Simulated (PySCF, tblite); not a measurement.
**C₄H₁₆GeSi₂: geometry, infrared bands and NMR shifts**

Aim: predict the infrared bands and NMR shifts of C₄H₁₆GeSi₂ (`C[CH](C)[GeH2][Si@H](C)[SiH3]`).

Programs: tblite 0.8.0 and PySCF 2.14.0, with density-fitted response routines of our own. Each step states its level of theory. These are calculated values for one molecule in the gas phase, unless marked as measured. Atoms count from 0, in the outputs and in this text.

## 1. The molecule as given

23 atoms, charge 0, multiplicity 1; geometry from: force field or distance geometry start.

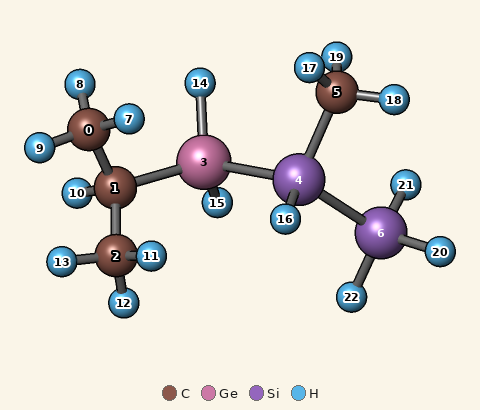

The starting geometry (carbon brown, germanium pink, silicon purple, hydrogen blue), atoms numbered; sticks join atoms by distance.

## 2. Relaxing the molecule with GFN2-xTB

The job: settings as JSON, then the geometry in Å.

```
{"job": {"kind": "relax", "xc": "GFN2-xTB", "basis": "xTB"}, "charge": 0, "multiplicity": 1}
C     -2.491100     1.033500    -0.691700
C     -2.027700    -0.361300    -0.349100
C     -2.289100    -0.643900     1.110500
Ge    -0.197500    -0.601400    -0.890800
Si     1.365200     0.203300     0.574500
C      2.251600     1.655500    -0.227000
Si     2.932500    -1.380900     0.822300
H     -1.805900     1.750000    -0.196900
H     -2.451800     1.100500    -1.795600
H     -3.525000     1.162200    -0.295100
H     -2.650100    -1.062000    -0.954100
H     -1.743400     0.004900     1.807000
H     -2.187900    -1.713500     1.397500
H     -3.379500    -0.420000     1.269100
H     -0.019100     0.148600    -2.237300
H      0.122800    -2.102900    -1.133200
H      0.851800     0.611400     1.870100
H      1.687800     2.587200    -0.133200
H      3.274400     1.748200     0.236400
H      2.451400     1.437300    -1.299300
H      3.880400    -0.948300     1.870700
H      3.659300    -1.552600    -0.446300
H      2.286100    -2.629000     1.247600
```

Launch:

```sh
> OMP_NUM_THREADS=1 python probes_run.py task.json out
```

This one command runs all jobs of the session in turn.

The program printed:

```text
step      E/eV     max force
  0    -600.33125    1.736
  1    -600.49548    0.670
  2    -600.57507    0.637
  3    -600.61764    0.541
  4    -600.66956    0.575
  5    -600.70374    0.485
  6    -600.73574    0.448
  7    -600.76120    0.422
  8    -600.78339    0.296
  9    -600.79790    0.279
 10    -600.80746    0.190
 11    -600.81445    0.200
 12    -600.82066    0.170
 13    -600.82639    0.160
 14    -600.83106    0.134
 15    -600.83498    0.163
 16    -600.83908    0.160
 17    -600.84338    0.165
 18    -600.84712    0.131
 19    -600.85003    0.132
 20    -600.85268    0.125
 21    -600.85550    0.150
 22    -600.85826    0.175
 23    -600.86047    0.121
 24    -600.86209    0.084
 25    -600.86354    0.109
 26    -600.86533    0.140
 27    -600.86753    0.167
 28    -600.86982    0.124
 29    -600.87189    0.097
 30    -600.87374    0.131
 31    -600.87536    0.108
 32    -600.87672    0.074
 33    -600.87781    0.074
 34    -600.87883    0.085
 35    -600.87991    0.097
 36    -600.88085    0.072
 37    -600.88148    0.042
 38    -600.88187    0.040
 39    -600.88220    0.055
 40    -600.88253    0.061
 41    -600.88281    0.048
 42    -600.88304    0.034
 43    -600.88325    0.036
 44    -600.88350    0.051
 45    -600.88378    0.062
 46    -600.88406    0.063
 47    -600.88430    0.043
 48    -600.88450    0.035
 49    -600.88467    0.036
 50    -600.88486    0.042
 51    -600.88508    0.048
 52    -600.88533    0.036
 53    -600.88559    0.045
 54    -600.88587    0.042
 55    -600.88622    0.048
 56    -600.88672    0.063
 57    -600.88737    0.068
 58    -600.88806    0.072
 59    -600.88868    0.061
 60    -600.88918    0.055
 61    -600.88964    0.048
 62    -600.89011    0.046
 63    -600.89056    0.045
 64    -600.89095    0.045
 65    -600.89129    0.059
 66    -600.89157    0.048
 67    -600.89197    0.042
 68    -600.89239    0.034
 69    -600.89254    0.029
 70    -600.89277    0.031
 71    -600.89295    0.032
 72    -600.89315    0.037
 73    -600.89336    0.031
 74    -600.89363    0.039
 75    -600.89397    0.042
 76    -600.89435    0.046
 77    -600.89472    0.044
 78    -600.89509    0.041
 79    -600.89551    0.049
 80    -600.89595    0.053
 81    -600.89636    0.047
 82    -600.89677    0.052
 83    -600.89718    0.057
 84    -600.89719    0.099
 85    -600.89805    0.054
 86    -600.89849    0.037
 87    -600.89923    0.033
 88    -600.89947    0.034
 89    -600.89979    0.035
 90    -600.90009    0.033
 91    -600.90031    0.026
 92    -600.90048    0.026
 93    -600.90061    0.021
 94    -600.90070    0.020
 95    -600.90078    0.019
 96    -600.90086    0.018
 97    -600.90094    0.022
 98    -600.90102    0.028
 99    -600.90111    0.025
100    -600.90118    0.015
101    -600.90124    0.014
102    -600.90131    0.025
103    -600.90140    0.036
104    -600.90152    0.037
105    -600.90165    0.023
106    -600.90176    0.021
107    -600.90186    0.021
108    -600.90197    0.030
109    -600.90211    0.030
110    -600.90227    0.025
111    -600.90245    0.030
112    -600.90267    0.033
113    -600.90296    0.046
114    -600.90331    0.052
115    -600.90361    0.038
116    -600.90383    0.030
117    -600.90403    0.035
118    -600.90432    0.044
119    -600.90479    0.044
120    -600.90519    0.042
121    -600.90545    0.025
122    -600.90559    0.023
123    -600.90570    0.023
124    -600.90582    0.030
125    -600.90594    0.031
126    -600.90606    0.019
127    -600.90615    0.022
128    -600.90627    0.023
129    -600.90638    0.023
130    -600.90645    0.017
131    -600.90648    0.009
```

The steps of the relaxation: (not every step is listed)

```csv
step,energy from step 0 (eV),largest force (eV/Å)
0,0.0000,1.7363
1,-0.1642,0.6703
2,-0.2438,0.6372
3,-0.2864,0.5408
4,-0.3383,0.5755
5,-0.3725,0.4849
6,-0.4045,0.4477
7,-0.4300,0.4217
8,-0.4521,0.2961
19,-0.5188,0.1319
30,-0.5425,0.1308
41,-0.5516,0.0480
52,-0.5541,0.0362
63,-0.5593,0.0453
74,-0.5624,0.0390
85,-0.5668,0.0536
96,-0.5696,0.0181
107,-0.5706,0.0208
118,-0.5731,0.0440
126,-0.5748,0.0190
127,-0.5749,0.0220
128,-0.5750,0.0233
129,-0.5751,0.0232
130,-0.5752,0.0166
131,-0.5752,0.0094
```

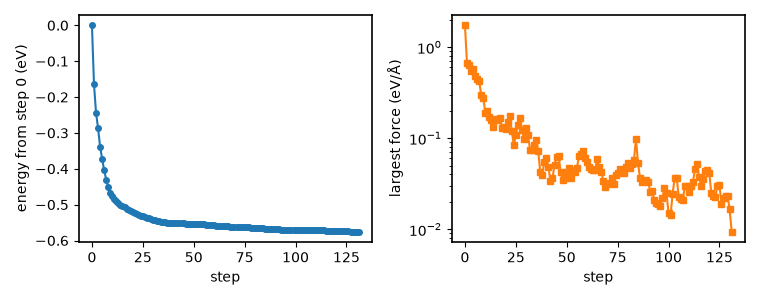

Energy and largest force along the relaxation.

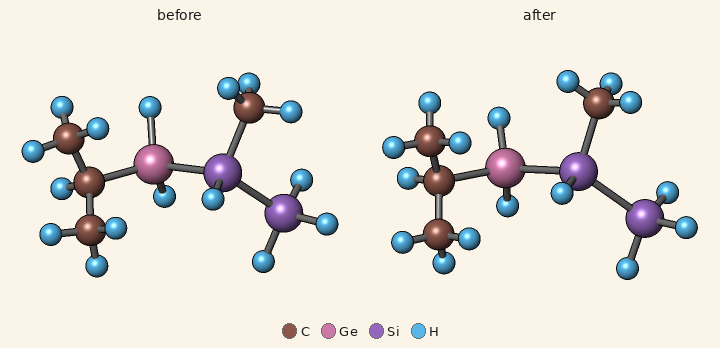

Before and after, at one scale.

Close pairs (by a distance rule), those that changed most:

```csv
bond,before (Å),after (Å),change (Å)
C1–Ge3,1.924,2.005,+0.081
Si4–Si6,2.242,2.323,+0.081
Ge3–Si4,2.288,2.366,+0.078
C5–H18,1.127,1.086,-0.041
Ge3–H15,1.554,1.519,-0.035
C2–H13,1.124,1.090,-0.034
Ge3–H14,1.552,1.519,-0.032
Si4–H16,1.452,1.479,+0.027
```

The end geometry stands in the next job.

## 3. Infrared spectrum with GFN2-xTB

The job: settings as JSON, then the geometry in Å.

```
{"job": {"kind": "ir", "xc": "GFN2-xTB", "basis": "xTB"}, "charge": 0, "multiplicity": 1}
C     -2.344004     1.229770    -0.430049
C     -2.123767    -0.276497    -0.405537
C     -2.416848    -0.843085     0.976674
Ge    -0.245246    -0.718807    -0.947701
Si     1.442138     0.177509     0.448269
C      2.179696     1.702920    -0.424713
Si     3.088461    -1.364305     1.004002
H     -1.675608     1.722424     0.275649
H     -2.148603     1.630649    -1.424085
H     -3.369116     1.479188    -0.155716
H     -2.811221    -0.739620    -1.120836
H     -1.741358    -0.414806     1.716914
H     -2.286468    -1.924590     0.981571
H     -3.439004    -0.619731     1.282569
H     -0.121689    -0.332684    -2.411799
H     -0.185928    -2.233818    -1.040655
H      0.767236     0.700924     1.656221
H      1.408936     2.423972    -0.684775
H      2.906092     2.208868     0.204551
H      2.682446     1.415196    -1.344570
H      3.996060    -0.868438     2.041938
H      3.923432    -1.715359    -0.149088
H      2.509612    -2.612696     1.507121
```

The program printed:

```text
mode    cm-1     km/mol
  1      -6.0      0.06
  2      16.0      0.02
  3      43.6      0.07
  4      64.2      0.28
  5      85.1      1.37
  6     123.4      0.86
  7     129.2      3.55
  8     147.7      3.74
  9     201.1      0.42
 10     224.8      0.01
 11     236.6      0.18
 12     270.2      4.13
 13     313.0     11.34
 14     329.0     18.81
 15     392.0      2.72
 16     427.5     30.09
 17     435.6     19.54
 18     461.5      2.16
 19     520.4      4.79
 20     586.7    532.99
 21     604.9    197.27
 22     624.8     72.95
 23     685.3     90.22
 24     735.2     47.05
 25     770.3    585.65
 26     805.9     37.08
 27     811.5    107.30
 28     815.6    129.16
 29     823.8     99.32
 30     874.3    239.10
 31     931.4      1.62
 32     940.0      2.97
 33     990.3      1.34
 34    1021.0     20.76
 35    1136.8      0.51
 36    1169.4      3.10
 37    1239.7     28.40
 38    1304.5      0.08
 39    1365.3      6.87
 40    1409.5      3.39
 41    1420.5      1.88
 42    1483.9      0.42
 43    1486.4      0.75
 44    1493.8      0.86
 45    1503.8      2.82
 46    1504.3      1.04
 47    1510.6      5.23
 48    1828.7    385.46
 49    1906.2    591.53
 50    2096.6    287.77
 51    2225.3    321.37
 52    2234.0    281.57
 53    2234.4    299.38
 54    2910.3     51.38
 55    2991.8      0.50
 56    2995.3    151.19
 57    2997.1     10.79
 58    3003.5     79.13
 59    3008.4     31.97
 60    3010.0     20.45
 61    3022.4     25.16
 62    3025.6     16.64
 63    3035.3     20.43
```

Which atoms move in the most intense modes:

```csv
cm⁻¹,km/mol,atoms
587,533.0,H16 71 %
770,585.6,"H22 26 %, H21 25 %, H20 23 %"
1829,385.5,"H14 53 %, H15 46 %"
1906,591.5,"H15 53 %, H14 46 %"
2097,287.8,H16 96 %
2225,321.4,H21 96 %
2234,281.6,H20 96 %
2234,299.4,H22 96 %
```

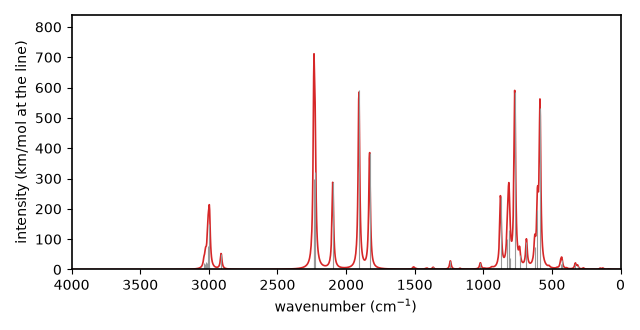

The infrared spectrum from these modes, unscaled. Lines are broadened to a width of 14 cm⁻¹ (Lorentzian).

## 4. Nuclear shieldings: PBE0/pcSseg-1

Settings changed since step 3:

```diff
@@ -1,2 +1,2 @@
-{"job": {"kind": "ir", "xc": "GFN2-xTB", "basis": "xTB"}, "charge": 0, "multiplicity": 1}
+{"job": {"kind": "nmr", "xc": "PBE0", "basis": "pcSseg-1"}, "charge": 0, "multiplicity": 1}
 C     -2.344004     1.229770    -0.430049
```

Method: GIAO PBE0/pcSseg-1 NMR shielding, non-relativistic, gas phase.

The program printed:

```text
coarse grid: 80512 points
cycle   1  E = -2816.9887669219  dE = -5.472e-01  |g| = 9.355e-01  |ddm| = 4.168e+00
cycle   2  E = -2816.9447599469  dE =  4.401e-02  |g| = 9.787e-01  |ddm| = 1.106e+00
cycle   3  E = -2817.0761642544  dE = -1.314e-01  |g| = 1.098e-01  |ddm| = 7.407e-01
cycle   4  E = -2817.0787279125  dE = -2.564e-03  |g| = 4.102e-02  |ddm| = 1.397e-01
cycle   5  E = -2817.0791287225  dE = -4.008e-04  |g| = 7.050e-03  |ddm| = 3.925e-02
cycle   6  E = -2817.0791414787  dE = -1.276e-05  |g| = 1.672e-03  |ddm| = 1.103e-02
cycle   7  E = -2817.0791423376  dE = -8.589e-07  |g| = 4.557e-04  |ddm| = 2.841e-03
final grid: 167680 points
cycle   8  E = -2817.0791368445  dE = -8.321e-08  |g| = 5.192e-04  |ddm| = 2.556e-03
cycle   9  E = -2817.0791368089  dE =  3.556e-08  |g| = 6.393e-04  |ddm| = 1.027e-03
cycle  10  E = -2817.0791369145  dE = -1.056e-07  |g| = 4.599e-05  |ddm| = 5.725e-04
cycle  11  E = -2817.0791369150  dE = -5.143e-10  |g| = 9.674e-06  |ddm| = 5.006e-05
converged SCF energy = -2817.0791369150

GIAO shielding tensors (ppm)
atom      isotropic    diamagn.    paramagn.     s11        s22        s33       span
  0 C      163.443     249.424     -85.981    148.052    156.426    185.852     37.799
  1 C      164.033     251.705     -87.672    160.797    162.480    168.823      8.026
  2 C      163.568     248.941     -85.373    147.644    156.878    186.182     38.538
  3 Ge    1554.461    2759.906   -1205.446   1469.568   1512.051   1681.763    212.195
  4 Si     437.127     881.856    -444.729    405.721    424.816    480.843     75.122
  5 C      192.493     252.049     -59.557    187.416    193.271    196.790      9.374
  6 Si     460.702     880.021    -419.320    447.072    454.886    480.146     33.074
  7 H       30.636      32.332      -1.696     25.739     31.293     34.876      9.137
  8 H       30.246      31.584      -1.338     25.257     28.602     36.878     11.621
  9 H       30.416      29.894       0.523     25.801     27.194     38.254     12.453
 10 H       30.098      33.098      -3.000     26.497     27.076     36.720     10.223
 11 H       30.637      32.024      -1.386     25.610     31.374     34.927      9.317
 12 H       30.357      31.248      -0.892     25.199     28.668     37.202     12.003
 13 H       30.480      29.734       0.746     25.904     27.233     38.303     12.399
 14 H       27.965      32.662      -4.698     21.399     23.212     39.283     17.884
 15 H       28.034      32.635      -4.601     21.124     23.590     39.390     18.266
 16 H       27.520      30.679      -3.159     23.806     26.908     31.846      8.040
 17 H       31.244      31.897      -0.653     25.288     30.244     38.200     12.911
 18 H       31.301      28.903       2.398     25.824     28.181     39.897     14.072
 19 H       31.537      30.585       0.952     27.164     29.012     38.433     11.269
 20 H       28.133      28.472      -0.339     24.380     25.581     34.438     10.058
 21 H       28.268      28.937      -0.669     24.871     26.254     33.678      8.807
 22 H       28.278      29.148      -0.870     24.216     26.852     33.767      9.550
```

Wall time 79 s (1 thread of Arm Neoverse V1, shared host); peak memory 1.1 GiB.

The references, computed at this level on geometries of the same kind, shield at (ppm): ¹H TMS 31.72, ¹³C TMS 186.9, ²⁹Si TMS 349.2, ⁷³Ge GeMe4 1331. Their shielding less the atom's gives the shift. The references are single molecules in the gas phase. Atoms listed in one row are averaged.

```
        atoms                                environment  σ (ppm)  δ (ppm)
           C0                              methyl carbon    163.4     23.5
           C2                              methyl carbon    163.6     23.4
           C1                        sp3 CH bonded to Ge    164.0     22.9
           C5                 methyl carbon bonded to Si    192.5     -5.6
          H16  hydrogen on a silicon bonded to C, Ge, Si    27.52     4.20
          H14    hydrogen on a germanium bonded to C, Si    27.96     3.75
          H15    hydrogen on a germanium bonded to C, Si    28.03     3.68
H20, H21, H22         hydrogen on a silicon bonded to Si    28.23     3.49
          H10         hydrogen on an sp3 CH bonded to Ge    30.10     1.62
   H7, H8, H9                hydrogen on a methyl carbon    30.43     1.28
H11, H12, H13                hydrogen on a methyl carbon    30.49     1.23
H17, H18, H19   hydrogen on a methyl carbon bonded to Si    31.36     0.36
          Ge3             germanium bonded to C, Si, 2 H     1554     -224
          Si4             silicon bonded to C, Ge, Si, H    437.1    -88.0
          Si6                  silicon bonded to Si, 3 H    460.7   -111.5
```

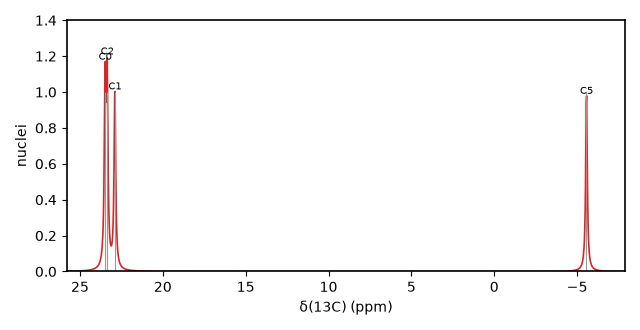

¹³C lines at the computed shifts, without couplings. Lines are broadened to a width of 0.12 ppm (Lorentzian).

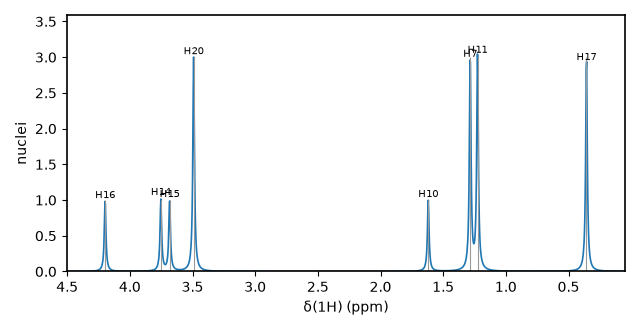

¹H lines at the computed shifts, without couplings. Lines are broadened to a width of 0.02 ppm (Lorentzian).

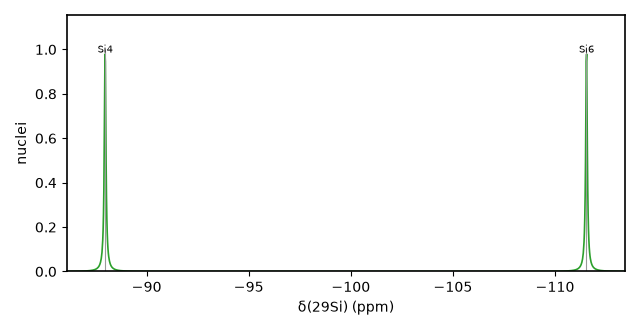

²⁹Si lines at the computed shifts, without couplings. Lines are broadened to a width of 0.09 ppm (Lorentzian).

Charges from the same density, by scheme (e):

```csv
atoms,Mulliken,IAO,Hirshfeld,ESP fit
C0,-0.22,-0.41,-0.12,-0.54
C1,-0.58,-0.29,-0.09,0.43
C2,-0.22,-0.41,-0.12,-0.54
Ge3,0.04,0.31,0.23,-0.10
Si4,0.25,0.34,0.19,0.46
C5,-0.59,-0.69,-0.21,-0.63
Si6,0.25,0.29,0.21,0.10
```

ESP fit charges:

C0 -0.54; C1 0.43; C2 -0.54; Ge3 -0.10; Si4 0.46; C5 -0.63; Si6 0.10; H7 0.14; H8 0.12; H9 0.12; H10 -0.02; H11 0.13; H12 0.12; H13 0.13; H14 -0.04; H15 -0.06; H16 -0.14; H17 0.16; H18 0.16; H19 0.15; H20 -0.06; H21 -0.05; H22 -0.06

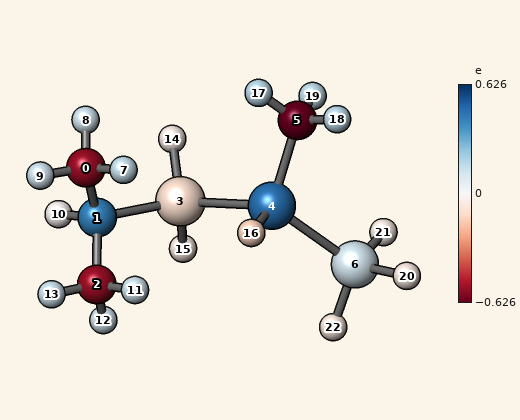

ESP fit charges, as colours on the atoms.

Mayer bond orders: C0–C1 1.01, C1–C2 1.01, C1–Ge3 0.91, Ge3–Si4 0.88, Si4–C5 0.95, Si4–Si6 0.92.

Orbitals, density, ELF and potential are computed afterwards from the orbital file.

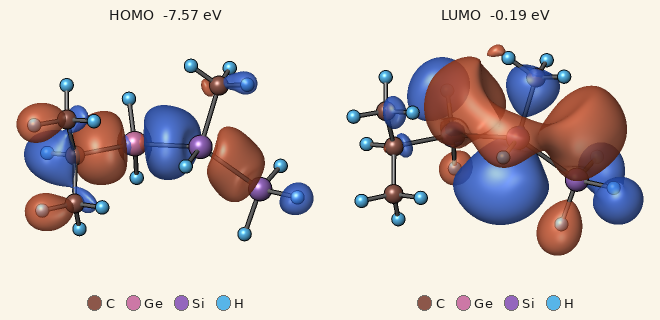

Frontier orbitals at PBE0/pcSseg-1; each surface holds 70 % of the orbital's density, blue and red mark the sign.

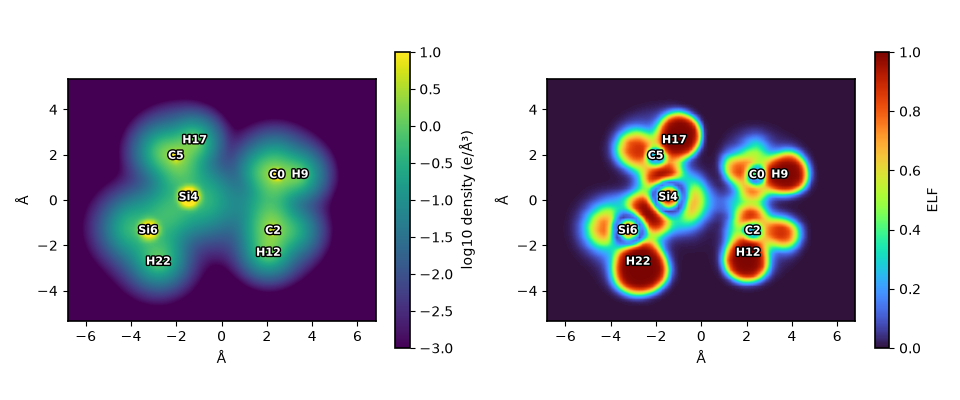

Density (left) and ELF (right) in a plane through or near 9 of the atoms.

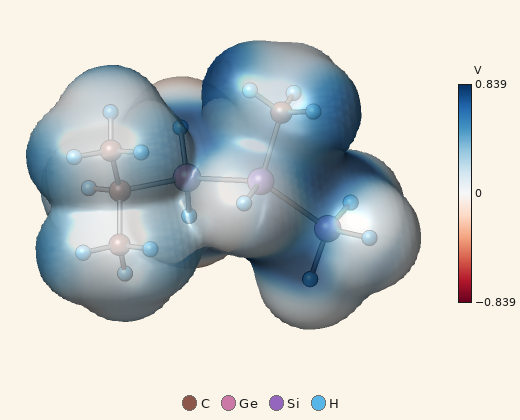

Electrostatic potential on the surface of density 0.002 e/bohr³; red is low, blue high. It runs from -0.21 to 0.84 V.

## 5. Results

| quantity | value |
| --- | --- |
| strongest single infrared mode (GFN2-xTB) | 1906 cm⁻¹, 592 km/mol |
| zero-point energy (GFN2-xTB) | 110.1 kcal/mol |
| ¹³C shifts against TMS (PBE0/pcSseg-1) | 23.5, 23.4, 22.9, -5.6 ppm |
| ¹H shifts against TMS (PBE0/pcSseg-1, means over atoms taken as alike) | 4.20, 3.75, 3.68, 3.49, 1.62, 1.28, 1.23, 0.36 ppm |
| ⁷³Ge shifts against GeMe4 (PBE0/pcSseg-1) | -224 ppm |
| ²⁹Si shifts against TMS (PBE0/pcSseg-1) | -88.0, -111.5 ppm |
| surface potential, least and greatest | -0.21 V and 0.84 V |

**Reading.** Over 131 steps the energy fell by 0.575 eV; of the close pairs, C1–Ge3 changed most, 1.924 to 2.005 Å. The lowest mode is slightly imaginary (6i cm⁻¹), a soft motion within the noise of the Hessian, so the minimum is not strictly shown. The strongest single mode, at 1906 cm⁻¹, moves mainly H15 and H14. Unscaled tight-binding wavenumbers are off by several per cent, some by more. Its intensities can rank the bands wrongly. At PBE0/pcSseg-1: The widest tensor belongs to Ge3: span 212 ppm, with a paramagnetic part of -1205 ppm. Spin-orbit coupling is left out, which matters for shieldings and couplings at and beside the heavy atoms.
